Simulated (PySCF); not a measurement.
Atomic calculation for F⁺

F⁺, configuration 1s2 2s2 2p4, multiplicity 3. Computed at this level: unrestricted TPSS, aug-cc-pVQZ plus 1 even-tempered diffuse shell per l, non-relativistic, point nucleus (PySCF).

## Log (extracts)
```
damping factor = 0
level_shift factor = 0
DIIS = <class 'pyscf.scf.diis.CDIIS'>
diis_start_cycle = 1
diis_space = 10
diis_damp = 0
SCF conv_tol = 1e-09
SCF conv_tol_grad = None
number electrons alpha = 5  beta = 3
XC functionals = TPSS
    J. Tao, J. P. Perdew, V. N. Staroverov, and G. E. Scuseria.,  Phys. Rev. Lett. 91, 146401 (2003)
    J. P. Perdew, J. Tao, V. N. Staroverov, and G. E. Scuseria.,  J. Chem. Phys. 120, 6898 (2004)
    J. Tao, J. P. Perdew, V. N. Staroverov, and G. E. Scuseria.,  Phys. Rev. Lett. 91, 146401 (2003)
    J. P. Perdew, J. Tao, V. N. Staroverov, and G. E. Scuseria.,  J. Chem. Phys. 120, 6898 (2004)
cycle= 1 E= -99.1364167162289  delta_E= -0.00619  |g|= 0.0128  |ddm|= 0.222
cycle= 2 E= -99.1364512028309  delta_E= -3.45e-05  |g|= 0.0019  |ddm|= 0.00835
cycle= 3 E= -99.1364518221131  delta_E= -6.19e-07  |g|= 0.00111  |ddm|= 0.00313
cycle= 4 E= -99.1364521178393  delta_E= -2.96e-07  |g|= 0.000105  |ddm|= 0.00142
cycle= 5 E= -99.1364521200907  delta_E= -2.25e-09  |g|= 5.11e-06  |ddm|= 0.000128
cycle= 6 E= -99.1364521201004  delta_E= -9.68e-12  |g|= 1.76e-07  |ddm|= 9.85e-06
converged SCF energy = -99.1364521201004  <S^2> = 2.0023428  2S+1 = 3.0015615
```

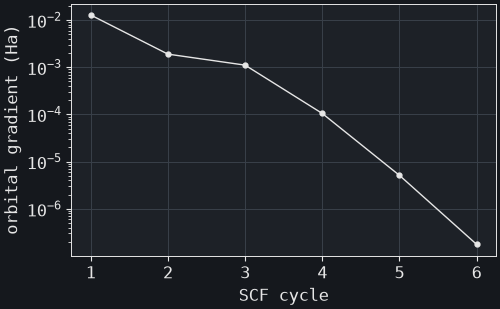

Fig. 1: Convergence: orbital gradient against the SCF cycle. The residual falls at every step. It goes from 0.013 to 1.8×10⁻⁷ in 6 steps.

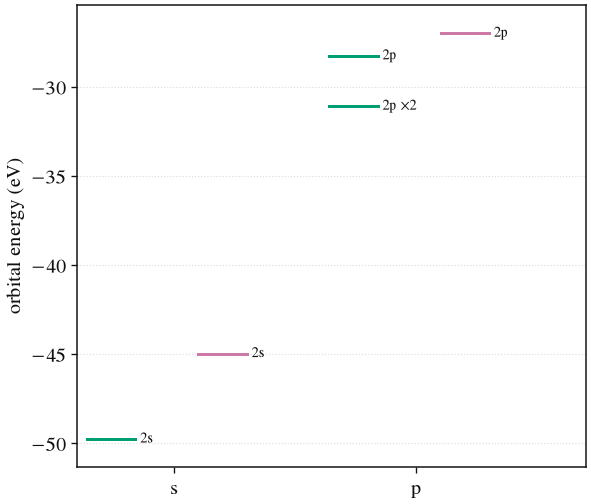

Fig. 2: Orbital energies of the mean field, from the top down to −49.7 eV, by angular momentum, α spin at the left of each column and β at the right; ×n counts the orbitals under one label. The highest filled orbital is 2p β at −27.0 eV, the lowest empty one p β at −24.3 eV.

## The input
```python
from pyscf import gto, scf, dft, mp, cc
import basis_set_exchange as bse
mol = gto.M(atom="F 0 0 0", charge=1, spin=2, symmetry="D2h",
            basis=gto.basis.parse(bse.get_basis("aug-cc-pVQZ", elements=["F"], fmt="nwchem", augment_diffuse=1)))
mf = dft.UKS(mol, xc="TPSS")
mf.irrep_nelec = {'Ag': (2, 2), 'B1u': (1, 0), 'B2u': (1, 1), 'B3u': (1, 0)}
mf.kernel()
```

The script is an equivalent of what the driver set up; the driver started from orbitals of its own, so the log can be shorter than this script's would be, and it computed the properties (radii, ⟨L²⟩, response) afterwards. It held the occupations shell by shell, which the script's counts by irreducible representation don't always enforce.

## Results in brief

- outcome: converged
- total energy: −99.136452 hartree
- kinetic energy: 98.907845 hartree
- ⟨S²⟩: 2.002
- ⟨L²⟩: 2.01
- SCF iterations: 6
- hardware: 1 CPU thread, shared host
- CPU time: 1.6 s (integrals apart)
